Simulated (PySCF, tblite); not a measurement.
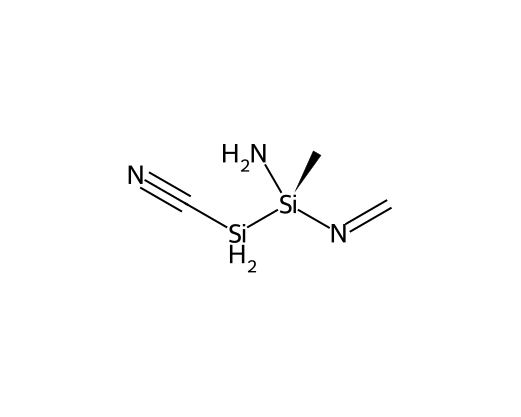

A structural formula.

Write the SMILES.

Answer. C=N[Si@@](C)(N)[SiH2]C#N

What is the molecular formula?

Answer. C3H9N3Si2.

An optimisation with GFN2-xTB gave a structure of which point group?

Answer. C1.

More results for the same structure follow; atom numbers are the same in all pictures, views and colours differ. The computed structure is the end point of a GFN2-xTB optimisation. A GFN2-xTB frequency run at this geometry shows a minimum.

Geometry

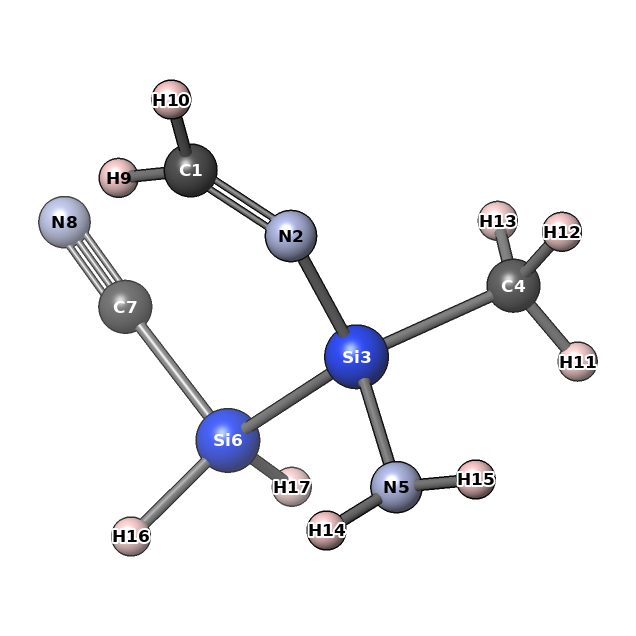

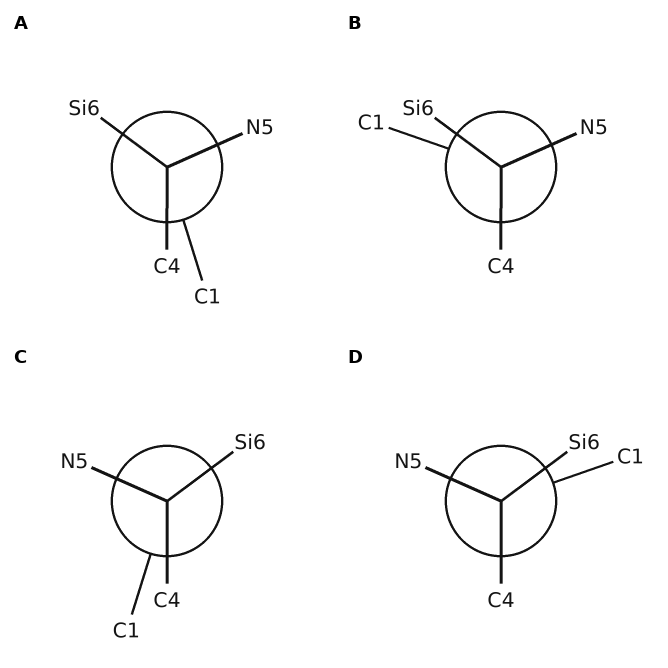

Atoms fade into the background with distance from the viewer. Bonds that would overlap in a projection are set slightly apart. A GFN2-xTB frequency run at this geometry shows a minimum.

Which Newman projection shows the view along Si3–N2, with Si3 in front?

Answer. B. The torsion angle Si6–Si3–N2–C1 is −10°, synperiplanar (eclipsed).

NMR shielding

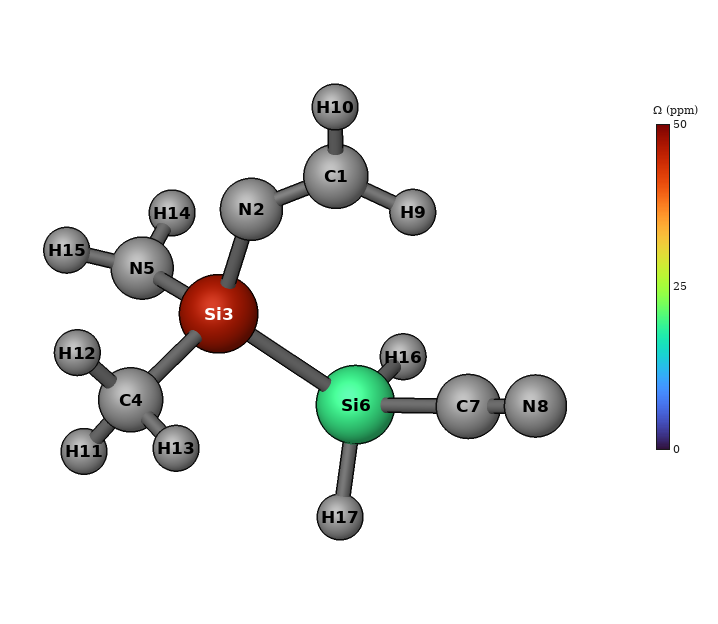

The Si atoms are coloured by the span of their shielding tensor. A GFN2-xTB frequency run at this geometry shows a minimum. Properties computed with GIAO PBE0/pcSseg-1 NMR shielding, non-relativistic, gas phase (PySCF 2.14.0). Principal shieldings σ11 ≤ σ22 ≤ σ33, span Ω = σ33 − σ11, skew κ = 3(σiso − σ22)/Ω.

Which Si atom has the most anisotropic shielding?

Answer. Si3, with a span of 46 ppm.

Give the shielding tensors of the Si atoms.

| atom | σ11 | σ22 | σ33 | σiso | Ω | κ |
| --- | --- | --- | --- | --- | --- | --- |
| Si3 | 344.9 | 380.7 | 391.3 | 372.3 | 46.4 | −0.54 |
| Si6 | 461.5 | 475.2 | 481.0 | 472.6 | 19.5 | −0.41 |

Shieldings and span in ppm.

Excitation

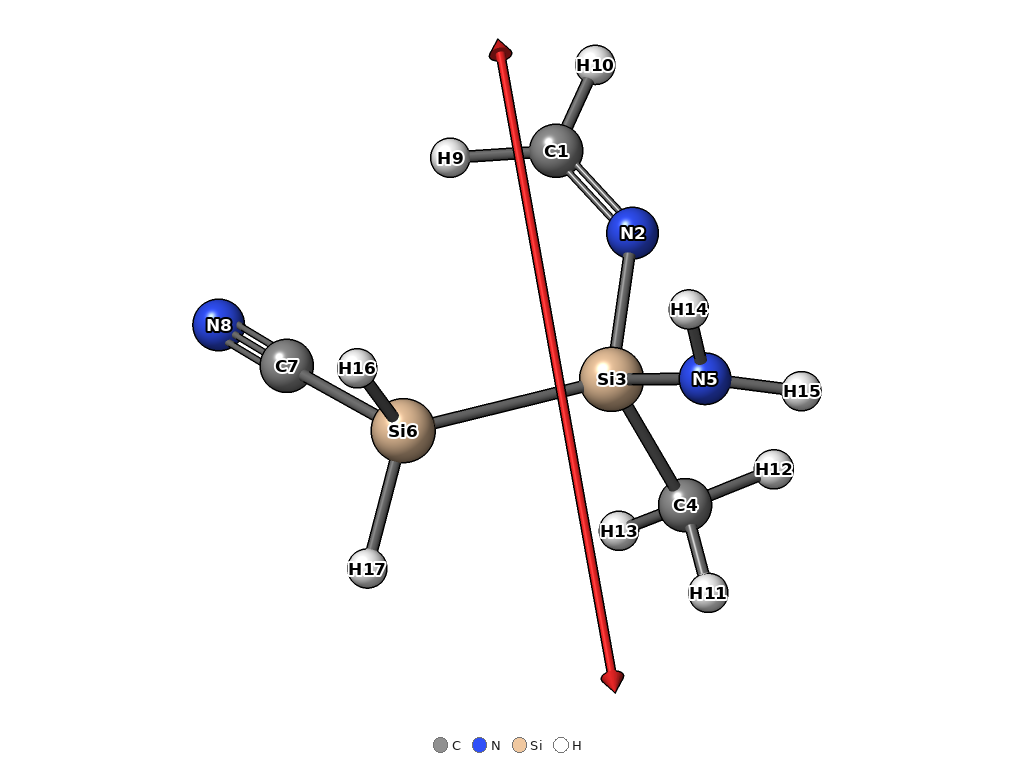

The double arrow shows the direction of the transition dipole to excited singlet state 4 (its length means nothing). A GFN2-xTB frequency run at this geometry shows a minimum. Properties computed with TDDFT PBE0/def2-SVPD, vertical, gas phase, core orbitals frozen in the response (PySCF 2.14.0).

Where does the transition lie, and how strong is it?

Answer. 5.81 eV (213 nm), oscillator strength 0.063, mainly HOMO−1 → LUMO (weight 0.79); transition dipole 1.70 D.

Charges

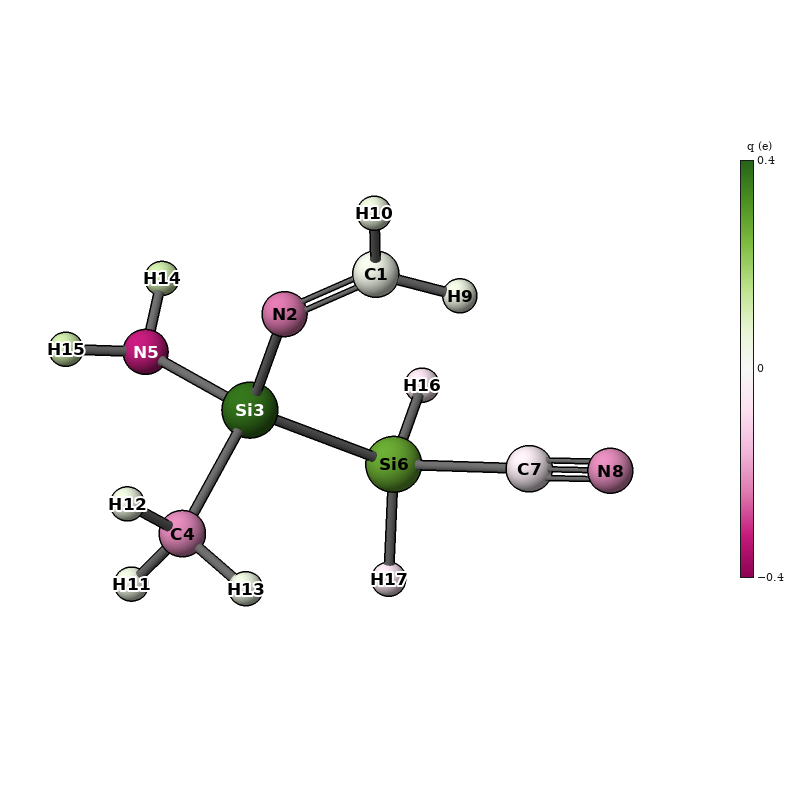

Atoms are coloured by their Hirshfeld charges. A GFN2-xTB frequency run at this geometry shows a minimum. Properties computed with PBE0/pcSseg-1, gas phase (PySCF 2.14.0).

Which atom carries the highest charge (most positive or least negative)?

Answer. Si3 (0.37 e).

And the lowest?

Answer. N5 (−0.32 e).

Give the Hirshfeld charges atom by atom.

| atom | value (e) |
| --- | --- |
| C1 | 0.03 |
| N2 | −0.24 |
| Si3 | 0.37 |
| C4 | −0.21 |
| N5 | −0.32 |
| Si6 | 0.27 |
| C7 | −0.04 |
| N8 | −0.21 |
| H9 | 0.04 |
| H10 | 0.05 |
| H11 | 0.04 |
| H12 | 0.05 |
| H13 | 0.04 |
| H14 | 0.12 |
| H15 | 0.12 |
| H16 | −0.06 |
| H17 | −0.06 |

Polarisability

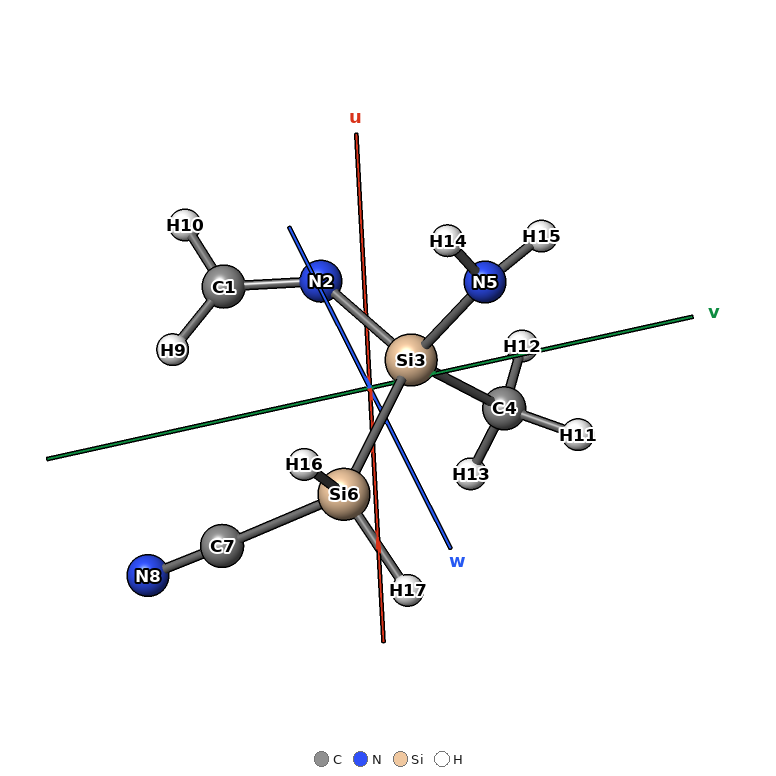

The lines u, v and w are the principal axes of the static dipole polarisability. A GFN2-xTB frequency run at this geometry shows a minimum. Level of theory: PBE0/def2-SVPD (PySCF 2.14.0).

Along which axis is the molecule most polarisable, and along which least?

Answer. Most along v (nearly parallel to the C1–N2 bond), least along w.

Give the three principal values.

Answer. u 111.0, v 124.4, w 91.7 bohr³; mean 109.0, anisotropy 28.4 bohr³.

The geometry is semi-empirical. Around Si such bond lengths and angles can be off by a tenth of an ångström or more and by several degrees, and values that hang on the shape move with them.

Wall times with 17 atoms in the input: PBE0/pcSseg-1 NMR shielding in PySCF, 57 s; TDDFT PBE0/def2-SVPD in PySCF, 93 s. They ran on one thread of Arm Neoverse N1. Each time covers all that its run computed. The hosts were shared with other jobs, which can slow a run.
